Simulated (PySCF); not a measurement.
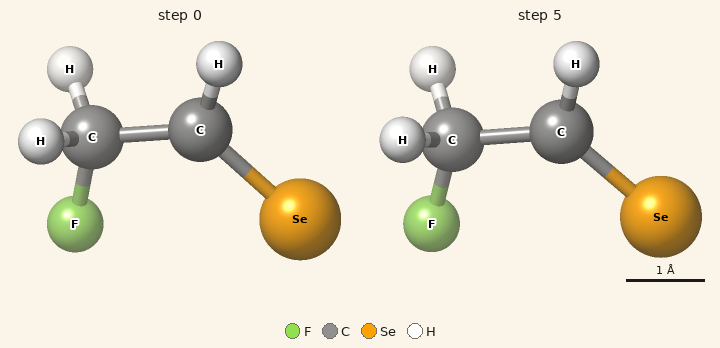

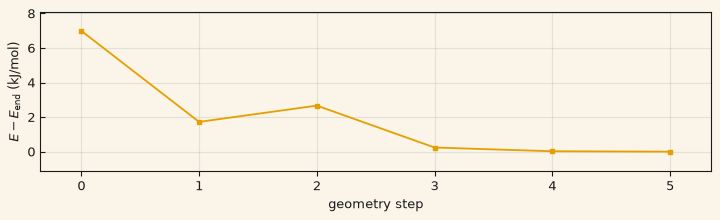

First and last geometry of a relaxation of C₂H₃FSe, with the history of the run. The picture is a ball-and-stick view, seen at a tilt.

The start comes from GFN2-xTB. Its atoms were then displaced at random by about 0.01 Å.

Method: PBE0-D3(BJ)/def2-SVP geometry optimisation, gas phase in PySCF 2.14.0, density-fitted response routines. 

What do the curves and the structures tell?

Answer. It converged. The F atom moves most after the best rigid fit: 0.048 Å. By element the largest moves are F 0.048 Å, C 0.039 Å, H 0.038 Å, Se 0.034 Å. Near-neighbour distances that change, for instance: C–Se 1.789 → 1.747 Å, C–F 1.385 → 1.353 Å, C–H 1.091 → 1.109 Å, C–C 1.473 → 1.485 Å. Among the angles between lasting bonds that change: F–C–C 111.2° → 114.2°, C–C–H 115.6° → 113.2°, C–C–H 110.7° → 108.5°. The energy falls by 6.99 kJ/mol in 5 geometry steps.

Timing: the PBE0-D3(BJ)/def2-SVP geometry optimisation behind this (7 atoms in its input) took 16 s on one thread of Arm Neoverse V1, with a peak memory of 0.36 GiB. The host was shared, so the time is rough.
